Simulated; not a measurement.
# K on Ir(111): change of the work function

Wanted: Δφ(θ) for K/Ir(111), starting from the fcc site.

Program: an electronic-structure code. Level of theory: plane-wave DFT, PBE, built-in PAW. Results are calculated unless marked as measured.

**1. The structure**

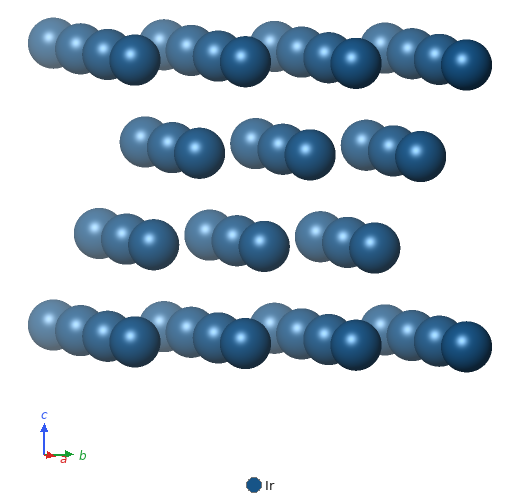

Start, viewed from the side, with the c axis up; iridium blue. 3×3×1 cells are drawn. Some periodic images of atoms are drawn too.

The cell holds 4 atoms: 4 Ir. Its edges and angles: a = 2.715 Å, b = 2.715 Å, c = 24.651 Å, α = 90.0°, β = 90.0°, γ = 60.0°. Vacuum lies along c.

**2. The clean slab**

The bare slab comes first, as the zero from which every change is counted. The two lowest layers are held at bulk places and the upper ones relax. The dipole correction removes the false field that a one-sided slab makes across the periodic vacuum, so each face gets a flat vacuum level of its own.

File input.yaml:

```yaml
crystal:
  lattice:
    - [2.7152900398, 0.0, 0.0]
    - [1.3576450199, 2.3515101531, 0.0]
    - [0.0, 0.0, 24.6510751011]
  atoms:
    - { symbol: Ir, position: [0.0, 0.0, 0.3650956383] }
    - { symbol: Ir, position: [0.3333333333, 0.3333333333, 0.4550318794] }
    - { symbol: Ir, position: [0.6666666667, 0.6666666667, 0.5449681206] }
    - { symbol: Ir, position: [0.0, 0.0, 0.6349043617] }
kpoints:
  mp_grid: { grid: [12, 12, 1] }
hamiltonian:
  xc: pbe
scf:
  occupations: { method: fermi_dirac, width: 0.1 }
  convergence: { dr2_threshold: 1.0e-08 }
efield:
  axis: 3
  dipole_correction: true
  ramp_position: 0.97
  ramp_width: 0.06
relax:
  f_tol: 0.02
  max_steps: 60
  constraints: [{ sites: [0, 1] }]
output:
  write_potential: true
  write_density: true
  volumetric_format: npy
```

Run with:

```console
$ dft run input.yaml --threads 4 --pin off --max-ram 16384MiB --backend cpu --events-out ev --progress --plain --runs-dir out
```

Numbers of over 12 decimals in the logs are rounded to 6 here.

The log of the run:

```text
Engine: dft, aarch64-unknown-linux-gnu
Pseudopotentials: kind: paw
Pseudopotential: Ir, paw, valence charge 17, recommended cutoff 420 eV (normal), Ir.paw
Functional definition: PBE
  parameter kappa = 0.804
  parameter beta = 0.066725
  exchange = pbe_x(kappa = kappa, mu = beta*pi^2/3)
  correlation = pbe_c(beta = beta)
Crystal: 4 atoms, lattice volume = 157.398 Å³
Basis set: ecut = 420 eV, 3101 PW (Γ), exchange–correlation on 40×40×360 points (8 copies of the dense FFT grid, shifted against one another)
Bands: 41, of which v1, the nominal top of the filled ones, is band 34 counted from 1 (33 counted from 0)
Symmetry: 6 space group operations
k-points: 19 of 144 (time reversal used)
Non-local potential: Ir, projectors of the file, l = 0: 3, l = 1: 2, l = 2: 2, l = 3: 1
PAW form: soft (Blöchl's): semilocal exchange-correlation on the pseudo side does not see the compensation charge
PAW one-centre angular grid: Ir, 590 points (default); XC on 64 Gauss nodes
Initial density: superposition of atomic densities (neutral atoms: chi_scale 0, normalization atom), corrected by the library's trained network
Initial wavefunctions: pseudopotential atomic-orbital guess
Functional: x = pbe(κ = 0.804, μ = 0.219515), c = pbe(β = 0.066725)
SCF iter   1: F=—  HF=-47739.534662 eV  |F-HF|=—  |Δ(HF+E_count)|=         —  Δρ=6.19e-3  dr2=3.30e-1  ethr=1.77e-3  p=0.000 e·Å  D=9.34e-15 V/Å  ΔV_dip=-0.00 eV  dr2_dipole=3.62e-7  V_vac-E_F(+/−)=5.19/5.19 eV  ⟨swp⟩=7.8  Hψ=3557  notcnv=0  defer=2
efield: sawtooth ramp at fractional position 0.9700 (set: `efield.ramp_position`, or a place that a band, a saddle search or an elastic batch's reference lends), width 0.0600; the density the first Hamiltonian is built on has a dipole p = 0.000 e·Å; the dipole correction subtracts the counter field D = 9.34e-15 V/Å, which shifts the + side's vacuum level by -0.00 eV against the − side's; the planar-averaged density in the ramp window peaks in size at 1.1e-5 e/Å³
preconditioner: auto → LDOS  [metal: Δε(μ)=0.097 eV  Ē_g=6.266 eV  σ=0.100 eV  W_gap=0.23  n_scr=18 (ndim 8)  ℏωp=17.8 eV  f_vac=0.579  D(μ)=3.93/eV (n_scr^D=16)  β→1.0]
SCF iter   2: F=—  HF=-47739.532903 eV  |F-HF|=—  |Δ(HF+E_count)|=   1.76e-3  Δρ=2.42e-3  dr2=2.91e-2  ethr=4.85e-4  p=-0.000 e·Å  D=-4.09e-5 V/Å  ΔV_dip=0.00 eV  dr2_dipole=6.08e-7  V_vac-E_F(+/−)=5.47/5.47 eV  ⟨swp⟩=1.8  Hψ=981  notcnv=0  defer=3
SCF iter   3: F=—  HF=-47739.530415 eV  |F-HF|=—  |Δ(HF+E_count)|=   2.49e-3  Δρ=5.42e-4  dr2=4.60e-4  ethr=4.28e-5  p=-0.000 e·Å  D=-3.23e-6 V/Å  ΔV_dip=0.00 eV  dr2_dipole=1.63e-8  V_vac-E_F(+/−)=5.48/5.48 eV  ⟨swp⟩=1.8  Hψ=1050  notcnv=0  defer=3
SCF iter   4: F=—  HF=-47739.530408 eV  |F-HF|=—  |Δ(HF+E_count)|=   6.62e-6  Δρ=1.07e-4  dr2=1.71e-5  ethr=6.77e-7  p=-0.000 e·Å  D=-2.54e-6 V/Å  ΔV_dip=0.00 eV  dr2_dipole=5.97e-10  V_vac-E_F(+/−)=5.49/5.48 eV  ⟨swp⟩=2.5  Hψ=1492  notcnv=0  defer=3
SCF iter   5: F=—  HF=-47739.530409 eV  |F-HF|=—  |Δ(HF+E_count)|=   4.11e-8  Δρ=3.97e-5  dr2=2.38e-6  ethr=2.51e-8  p=-0.000 e·Å  D=-6.64e-7 V/Å  ΔV_dip=0.00 eV  dr2_dipole=1.81e-10  V_vac-E_F(+/−)=5.49/5.49 eV  ⟨swp⟩=3.4  Hψ=1824  notcnv=0  defer=3
SCF iter   6: F=—  HF=-47739.530404 eV  |F-HF|=—  |Δ(HF+E_count)|=   4.32e-6  Δρ=1.67e-5  dr2=6.18e-7  ethr=3.51e-9  p=-0.000 e·Å  D=-9.94e-7 V/Å  ΔV_dip=0.00 eV  dr2_dipole=8.41e-11  V_vac-E_F(+/−)=5.49/5.49 eV  ⟨swp⟩=2.4  Hψ=1311  notcnv=0  defer=3
SCF iter   7: F=—  HF=-47739.530405 eV  |F-HF|=—  |Δ(HF+E_count)|=   3.13e-7  Δρ=3.98e-6  dr2=5.26e-8  ethr=9.08e-10  p=-0.000 e·Å  D=-2.22e-7 V/Å  ΔV_dip=0.00 eV  dr2_dipole=2.79e-12  V_vac-E_F(+/−)=5.49/5.49 eV  ⟨swp⟩=2.8  Hψ=1526  notcnv=0  defer=3
SCF iter   8: F=-47739.530405 eV  HF=-47739.530405 eV  |F-HF|=7.63e-9  |Δ(HF+E_count)|=   1.76e-8  Δρ=1.09e-6  dr2=3.19e-9  ethr=1.47e-11  p=-0.000 e·Å  D=-3.88e-8 V/Å  ΔV_dip=0.00 eV  dr2_dipole=1.15e-14  V_vac-E_F(+/−)=5.49/5.49 eV  ⟨swp⟩=11.1  Hψ=6015  notcnv=0
SCF 1 converged in 8 iterations: F = -47739.530405 eV  dr2 = 3.19e-9
  greatest PAW one-centre occupation: 1.000 electrons in one spin orbital (limit 2), on the Ir atom at site 1 (counted from 0), in its partial waves of l = 0
relax step   1: F+E_penalty+E_count = -47739.53040454 eV  Δ(F+E_penalty+E_count) = +0.000e0 eV  max|allowed force component| = 1.352e-1 eV/Å  Δτ_max = 0.0000 Å  (8 SCF iters, accepted)
Initial density: handed on by an earlier stage of this run
Initial wavefunctions: those handed on with the density
iter 1 solved again at ethr=1.27e-4 eV; its pass at ethr=3.10e-3 eV (dr2=8.61e-2 eV) is discarded
SCF iter   1: F=—  HF=-47739.531032 eV  |F-HF|=—  |Δ(HF+E_count)|=         —  Δρ=2.46e-3  dr2=7.87e-2  ethr=1.27e-4  p=-0.000 e·Å  D=-3.38e-7 V/Å  ΔV_dip=0.00 eV  dr2_dipole=3.17e-2  V_vac-E_F(+/−)=5.48/5.48 eV  ⟨swp⟩=1.9  Hψ=2300  notcnv=0  defer=5
efield: sawtooth ramp at fractional position 0.9700 (set: `efield.ramp_position`, or a place that a band, a saddle search or an elastic batch's reference lends), width 0.0600; the density the first Hamiltonian is built on has a dipole p = -0.000 e·Å; the dipole correction subtracts the counter field D = -3.38e-7 V/Å, which shifts the + side's vacuum level by +0.00 eV against the − side's; the planar-averaged density in the ramp window peaks in size at 2.8e-6 e/Å³
preconditioner: auto → LDOS  [metal: Δε(μ)=0.080 eV  Ē_g=6.312 eV  σ=0.100 eV  W_gap=0.19  n_scr=18 (ndim 8)  ℏωp=17.8 eV  f_vac=0.582  D(μ)=3.84/eV (n_scr^D=16)  β→1.0]
SCF iter   2: F=—  HF=-47739.530295 eV  |F-HF|=—  |Δ(HF+E_count)|=   7.36e-4  Δρ=1.06e-3  dr2=4.86e-3  ethr=1.16e-4  p=0.002 e·Å  D=2.34e-3 V/Å  ΔV_dip=-0.06 eV  dr2_dipole=1.15e-3  V_vac-E_F(+/−)=5.44/5.50 eV  ⟨swp⟩=2.0  Hψ=965  notcnv=0  defer=5
SCF iter   3: F=—  HF=-47739.529492 eV  |F-HF|=—  |Δ(HF+E_count)|=   8.04e-4  Δρ=4.91e-4  dr2=1.58e-3  ethr=7.15e-6  p=0.000 e·Å  D=5.10e-4 V/Å  ΔV_dip=-0.01 eV  dr2_dipole=1.15e-5  V_vac-E_F(+/−)=5.48/5.49 eV  ⟨swp⟩=3.0  Hψ=1497  notcnv=0  defer=5
SCF iter   4: F=—  HF=-47739.529184 eV  |F-HF|=—  |Δ(HF+E_count)|=   3.08e-4  Δρ=7.79e-5  dr2=1.08e-5  ethr=2.32e-6  p=0.001 e·Å  D=9.35e-4 V/Å  ΔV_dip=-0.02 eV  dr2_dipole=1.05e-6  V_vac-E_F(+/−)=5.47/5.49 eV  ⟨swp⟩=2.2  Hψ=1153  notcnv=0  defer=5
SCF iter   5: F=—  HF=-47739.529177 eV  |F-HF|=—  |Δ(HF+E_count)|=   7.14e-6  Δρ=3.71e-5  dr2=3.99e-6  ethr=1.59e-8  p=0.001 e·Å  D=8.37e-4 V/Å  ΔV_dip=-0.02 eV  dr2_dipole=1.40e-8  V_vac-E_F(+/−)=5.47/5.50 eV  ⟨swp⟩=2.9  Hψ=1583  notcnv=0  defer=5
SCF iter   6: F=—  HF=-47739.529168 eV  |F-HF|=—  |Δ(HF+E_count)|=   8.34e-6  Δρ=9.86e-6  dr2=2.12e-7  ethr=5.87e-9  p=0.001 e·Å  D=7.52e-4 V/Å  ΔV_dip=-0.02 eV  dr2_dipole=6.16e-9  V_vac-E_F(+/−)=5.48/5.49 eV  ⟨swp⟩=2.2  Hψ=1200  notcnv=0  defer=5
SCF iter   7: F=—  HF=-47739.529168 eV  |F-HF|=—  |Δ(HF+E_count)|=   2.30e-7  Δρ=4.00e-6  dr2=3.19e-8  ethr=3.11e-10  p=0.001 e·Å  D=7.21e-4 V/Å  ΔV_dip=-0.02 eV  dr2_dipole=6.66e-9  V_vac-E_F(+/−)=5.48/5.49 eV  ⟨swp⟩=3.1  Hψ=1431  notcnv=0  defer=5
SCF iter   8: F=-47739.529169 eV  HF=-47739.529169 eV  |F-HF|=8.45e-9  |Δ(HF+E_count)|=   8.39e-8  Δρ=1.08e-6  dr2=2.71e-9  ethr=1.47e-11  p=0.001 e·Å  D=7.05e-4 V/Å  ΔV_dip=-0.02 eV  dr2_dipole=3.01e-10  V_vac-E_F(+/−)=5.48/5.49 eV  ⟨swp⟩=11.2  Hψ=5954  notcnv=0
SCF 2 converged in 8 iterations: F = -47739.529169 eV  dr2 = 2.71e-9
  greatest PAW one-centre occupation: 1.000 electrons in one spin orbital (limit 2), on the Ir atom at site 2 (counted from 0), in its partial waves of l = 0
relax step   2: F+E_penalty+E_count = -47739.52916854 eV  Δ(F+E_penalty+E_count) = +1.236e-3 eV  max|allowed force component| = 2.063e-1 eV/Å  Δτ_max = 0.0402 Å  (8 SCF iters, rejected (line search))
SCF iter   1: F=—  HF=-47739.532187 eV  |F-HF|=—  |Δ(HF+E_count)|=         —  Δρ=1.53e-3  dr2=2.86e-2  ethr=4.36e-4  p=0.001 e·Å  D=7.05e-4 V/Å  ΔV_dip=-0.02 eV  dr2_dipole=1.13e-2  V_vac-E_F(+/−)=5.48/5.50 eV  ⟨swp⟩=2.7  Hψ=1390  notcnv=0  defer=5
efield: sawtooth ramp at fractional position 0.9700 (set: `efield.ramp_position`, or a place that a band, a saddle search or an elastic batch's reference lends), width 0.0600; the density the first Hamiltonian is built on has a dipole p = 0.001 e·Å; the dipole correction subtracts the counter field D = 7.05e-4 V/Å, which shifts the + side's vacuum level by -0.02 eV against the − side's; the planar-averaged density in the ramp window peaks in size at 2.3e-6 e/Å³
preconditioner: auto → LDOS  [metal: Δε(μ)=0.082 eV  Ē_g=6.284 eV  σ=0.100 eV  W_gap=0.20  n_scr=18 (ndim 8)  ℏωp=17.8 eV  f_vac=0.581  D(μ)=3.88/eV (n_scr^D=16)  β→1.0]
SCF iter   2: F=—  HF=-47739.531721 eV  |F-HF|=—  |Δ(HF+E_count)|=   4.67e-4  Δρ=6.52e-4  dr2=1.43e-3  ethr=4.20e-5  p=-0.000 e·Å  D=-4.32e-4 V/Å  ΔV_dip=0.01 eV  dr2_dipole=2.25e-4  V_vac-E_F(+/−)=5.50/5.49 eV  ⟨swp⟩=2.1  Hψ=1154  notcnv=0  defer=5
SCF iter   3: F=—  HF=-47739.531476 eV  |F-HF|=—  |Δ(HF+E_count)|=   2.44e-4  Δρ=3.15e-4  dr2=6.21e-4  ethr=2.10e-6  p=0.000 e·Å  D=4.60e-4 V/Å  ΔV_dip=-0.01 eV  dr2_dipole=3.40e-6  V_vac-E_F(+/−)=5.48/5.49 eV  ⟨swp⟩=2.9  Hψ=1511  notcnv=0  defer=5
SCF iter   4: F=—  HF=-47739.531352 eV  |F-HF|=—  |Δ(HF+E_count)|=   1.24e-4  Δρ=4.39e-5  dr2=3.31e-6  ethr=9.13e-7  p=0.000 e·Å  D=1.92e-4 V/Å  ΔV_dip=-0.00 eV  dr2_dipole=7.79e-8  V_vac-E_F(+/−)=5.49/5.49 eV  ⟨swp⟩=2.1  Hψ=1153  notcnv=0  defer=5
SCF iter   5: F=—  HF=-47739.531341 eV  |F-HF|=—  |Δ(HF+E_count)|=   1.07e-5  Δρ=2.02e-5  dr2=1.03e-6  ethr=4.87e-9  p=0.000 e·Å  D=2.40e-4 V/Å  ΔV_dip=-0.01 eV  dr2_dipole=6.27e-9  V_vac-E_F(+/−)=5.49/5.49 eV  ⟨swp⟩=3.1  Hψ=1636  notcnv=0  defer=5
SCF iter   6: F=—  HF=-47739.531341 eV  |F-HF|=—  |Δ(HF+E_count)|=   3.79e-7  Δρ=8.03e-6  dr2=1.31e-7  ethr=1.52e-9  p=0.000 e·Å  D=2.78e-4 V/Å  ΔV_dip=-0.01 eV  dr2_dipole=2.79e-9  V_vac-E_F(+/−)=5.49/5.49 eV  ⟨swp⟩=2.2  Hψ=1171  notcnv=0  defer=5
SCF iter   7: F=—  HF=-47739.531342 eV  |F-HF|=—  |Δ(HF+E_count)|=   1.54e-7  Δρ=2.33e-6  dr2=1.11e-8  ethr=1.93e-10  p=0.000 e·Å  D=2.91e-4 V/Å  ΔV_dip=-0.01 eV  dr2_dipole=3.45e-9  V_vac-E_F(+/−)=5.49/5.49 eV  ⟨swp⟩=2.3  Hψ=1199  notcnv=0  defer=5
SCF iter   8: F=-47739.531342 eV  HF=-47739.531342 eV  |F-HF|=4.76e-9  |Δ(HF+E_count)|=   3.00e-8  Δρ=5.88e-7  dr2=7.07e-10  ethr=1.47e-11  p=0.000 e·Å  D=2.99e-4 V/Å  ΔV_dip=-0.01 eV  dr2_dipole=3.66e-11  V_vac-E_F(+/−)=5.49/5.49 eV  ⟨swp⟩=10.5  Hψ=5643  notcnv=0
SCF 3 converged in 8 iterations: F = -47739.531342 eV  dr2 = 7.07e-10
relax step   3: F+E_penalty+E_count = -47739.53134163 eV  Δ(F+E_penalty+E_count) = -9.371e-4 eV  max|allowed force component| = 2.789e-3 eV/Å  Δτ_max = 0.0158 Å  (8 SCF iters, accepted)
NSCF: frozen V_eff on 19 k-points
the band table was solved once a step of the walk had ended and its energy, with any forces and stress, was formed, with the checks that follow a solve (3881 applications of the Hamiltonian). They found nothing against the state; the energy, forces and stress were not computed again (output.eigenvalues in the input reference)
WARN: The output density's exchange-correlation potential varies sharply where the density is thin. Do not read a vacuum level from v_tot or v_xc, or from such a field of the output density. On a cell that repeats whose density bears no net charge and no dipole along the vacuum's axis use v_es (v_loc + v_h of the components); under efield.dipole_correction with no amplitude use v_es + v_field, which holds any externa [...]
SCF converged after 8 iterations
Free energy (F): -47739.531342 eV
Harris-Foulkes:  -47739.531342 eV  (|F-HF|=4.76e-9)
Internal energy: -47739.398849 eV  (E = F + TS)
E sigma→0 (E₀):  -47739.465095 eV
Entropy (-TS):   -0.132493 eV (-33.123 meV/atom)
Fermi energy:    5.735751 eV
Dipole field:    D = 0.000308 V/Å  (p = 0.000268 e·Å, saw-weighted, corrected)
Work function:   Φ+ = 5.4864 eV   Φ− = 5.4940 eV
Levels:          The Fermi level and band energies are counted from a zero that moves with the ramp; work functions are not
--- Per-component energies (eV) ---
  E_band       = -1671.576538
  E_kinetic    = 2486.113090
  E_local      = -117421.112916  (includes V_loc(G=0)·N_el)
  E_nonlocal   = 291.629511
  E_hartree    = 57547.560114
  E_xc         = -1068.589999
  E_vxc        = -1195.849487  (∫ρ·V_xc dr)
  E_paw        = -36893.549534  (= ΣΔE_a)
  E_vpaw       = -927.471881  (= ΣTr[D̂ρ^β])
  E_aug_tail   = 0.000219  (compensation charges beyond the density's cutoff)
  E_efield     = 0.000000  (sawtooth field / dipole correction)
  E_vefield    = 0.000096  (∫n·V_field dr)
  E_ewald      = 47318.550667
  E_smearing   = -0.132493  (= −TS)
  E_closure    = -0.000000  (closes the sum)
  Σ components = -47739.531342   (vs F -47739.531342, Δ=0.00e0)
--- Forces (eV/Å), atoms counted from 1 ---
  atom   1  Ir     0.00000000    -0.00000000     0.12831674
  atom   2  Ir    -0.00000000    -0.00000000    -0.13090793
  atom   3  Ir     0.00000000     0.00000000    -0.00020093
  atom   4  Ir    -0.00000000     0.00000000     0.00278891
  max |Σ_I F_I| component: 3.21e-6 eV/Å
--- Band table (eV; the first three rows and the last of 19) ---
  k-point 0: bands = [... 30 lower, 2.8245, 4.5654, 4.5654, 4.9154, 4.9154, 5.0203, 5.8533, 5.8533, ... 3 higher]
  k-point 1: bands = [... 30 lower, 3.0292, 4.3234, 4.3914, 4.3950, 4.8764, 4.9658, 5.3069, 5.8533, ... 3 higher]
  k-point 2: bands = [... 30 lower, 3.6025, 3.6292, 3.8672, 4.2957, 4.5009, 4.9807, 5.8191, 5.8473, ... 3 higher]
  k-point 18: bands = [... 30 lower, 4.4076, 4.4245, 5.5716, 6.0441, 6.1830, 6.1849, 11.3203, 11.4245, ... 3 higher]
--- Relaxed structure (3 steps of the walk, 2 accepted, 0 SCFs on fresh bases) ---
  F+E_penalty+E_count = -47739.53134163 eV   max|allowed force component| = 2.789e-3 eV/Å
  atoms:
    - { symbol: Ir, position: [0.0, 0.0, 0.365096] }
    - { symbol: Ir, position: [0.333333, 0.333333, 0.4550318794] }
    - { symbol: Ir, position: [0.666667, 0.666667, 0.544863] }
    - { symbol: Ir, position: [-7.456012734791833e-19, 0, 0.634264] }
```

Elapsed: 16 s, on 4 threads of Arm Neoverse N1, shared host; peak memory 0.46 GiB; 61 s of CPU time.

Step by step:

| step | energy less that of the first step (eV) | largest force component (eV/Å) |
| --- | --- | --- |
| 1 | 0.0000 | 0.1352 |
| 2 | 0.0012 | 0.2063 |
| 3 | -0.0009 | 0.0028 |

Relaxation step 2 was tried and not accepted.

Forces are held to the 6 operations that the run works with; a distortion that breaks them can't arise in this run.

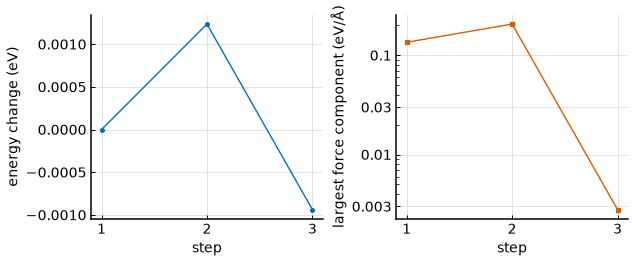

Energy and largest force along the relaxation.

The atoms that moved most (Å):

| atom | dx | dy | dz | length |
| --- | --- | --- | --- | --- |
| Ir4 | 0.000 | 0.000 | -0.016 | 0.016 |

The relaxed structure:

```xyz
4
Lattice="2.7153 0.0000 0.0000 1.3576 2.3515 0.0000 0.0000 0.0000 24.6511" Properties=species:S:1:pos:R:3
Ir    0.0000    0.0000    9.0000
Ir    1.3576    0.7838   11.2170
Ir    2.7153    1.5677   13.4315
Ir    0.0000    0.0000   15.6353
```

Numbers from this step:

```yaml
energy_at_zero_smearing: -47739.4651 eV
work_function_upper_face: 5.486 eV
dipole_along_the_normal: 2.68e-4 e·Å
```

Running mean over 2.217 Å of the planar mean; the ramp of the sawtooth is left out. Table of electron's electrostatic potential energy less the Fermi level by z:

| z (Å) | electron's electrostatic potential energy less the Fermi level (eV) |
| --- | --- |
| 4 | 5.49 |
| 5 | 5.49 |
| 6 | 5.42 |
| 7 | 4.28 |
| 8 | -5.49 |
| 9 | -12.7 |
| 10 | -13.3 |
| 11 | -13.5 |
| 12 | -13.6 |
| 13 | -13.6 |
| 14 | -13.6 |
| 15 | -13.3 |
| 16 | -11.7 |
| 17 | -0.753 |
| 18 | 5.04 |
| 19 | 5.46 |
| 20 | 5.48 |
| 21 | 5.49 |

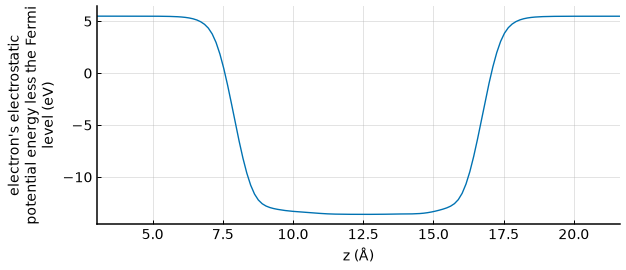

Electron's electrostatic potential energy less the Fermi level against z.

The relaxation took 3 steps and lowered the energy by 9.4e-4 eV; the largest force on the free atoms ends at 0.0028 eV/Å.

The work function of the upper face is 5.49 eV.

(Continued in part 2 of 3.)

[Logs are printed without paths, hosts, clocks, repeated set-up lines and the standing remarks that a program may print on its own settings, such as how far it seeks lower states.]

[Hosts, paths, dates, database ids (printed as entryN), source tags and the programs' standing remarks are cut or masked in the printed files.]

[Maps of the electrostatic potential energy from the program leave out the sawtooth potential of an applied field or a dipole correction, so their vacuum need not be flat; planar profiles and work functions include it.]
